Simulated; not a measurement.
System: Ti₃AlC₂, space group P6/mmm, 6 atoms in the cell.

```
Ti Al C
1.0
     4.76141    0.00000    0.00000
    -2.38071    4.12350    0.00000
     0.00000    0.00000    5.02022
Ti Al C
3 1 2
Direct
  0.50000 0.00000 0.50000
  0.00000 0.50000 0.50000
  0.50000 0.50000 0.50000
  0.00000 0.00000 0.00000
  0.00000 0.00000 0.36270
  0.00000 0.00000 0.63730
```

DFT PBE, scalar-relativistic, plane waves, PAW, no spin polarisation, 12×12×8 k mesh, 420 eV cutoff.

What will the band structure and density of states look like? The path is Γ–M–K–Γ–A–L–H–A|L–M|H–K.

A metal: 4 bands cross the Fermi level along this path. Bands cross the Fermi level on Γ–M, M–K, K–Γ, A–L, L–H, H–A, L–M and H–K, and not on Γ–A. At K the nearest levels lie 0.31 eV below and 1.03 eV above the Fermi level. The density of states at the Fermi level is about 3.2 per eV and cell (mean within 0.25 eV), or 0.53 per atom.

The structure is an invented one, so it need not be a known or stable phase.

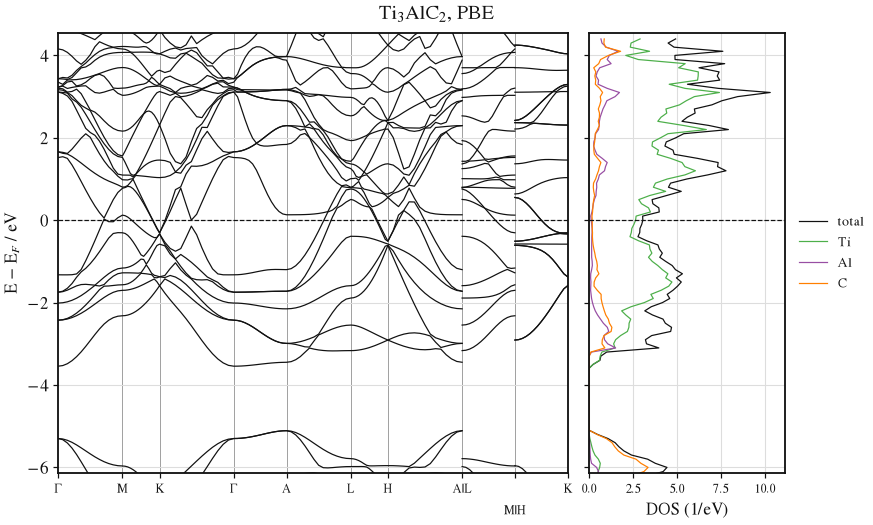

Band structure and density of states. Energies are counted from the Fermi level. The partial curves are projected on Löwdin-orthogonalised atomic shells.

The PBE single point behind this (6 atoms in its input) took 97 s of wall time on one thread of Arm Neoverse V2, with a peak memory of 0.63 GiB. Launch command: `dft run input.yaml --threads 1 --pin off --max-ram 2560MiB --backend cpu --events-out ev --progress --plain --runs-dir out`. The host was shared, so the time is rough. The program was a development build.
